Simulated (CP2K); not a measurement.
# Core excitations of vinylene carbonate at the C K edge

The C K edge of one free molecule of vinylene carbonate (C₃H₂O₃), computed by linear-response time-dependent DFT in CP2K (PBE with 45 % exact exchange, aug-cc-pVDZ basis) at a relaxed geometry; the core level is corrected by the GW2X method. Each line is drawn as a Gaussian of 0.4 eV full width. Dashed lines mark the ionisation thresholds.

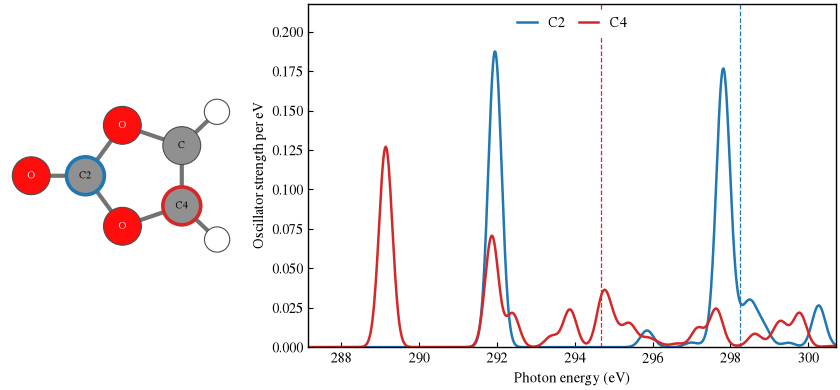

The first maxima lie at 289.1 eV for C4 (bonded to C, O and H) and 291.9 eV for C2 (bonded to three O). The level of C2 is the deepest: its ionisation energy, 298.2 eV, exceeds that of C4 by 3.6 eV. C4 stands for two atoms with the same bonds; the curves are for one atom. Against measured spectra such C 1s lines come out up to 2.5 eV too high, by how much varies from molecule to molecule. Vibrations aren't included. Above the threshold the continuum is cut into single lines by the finite basis, so their positions mean little.

Run time: 20 s on 2 threads of Arm Neoverse V2, shared host (CP2K, core-level spectrum, PBEh(45%), all-electron, C3H2O3, 8 atoms, basis aug-cc-pVDZ).
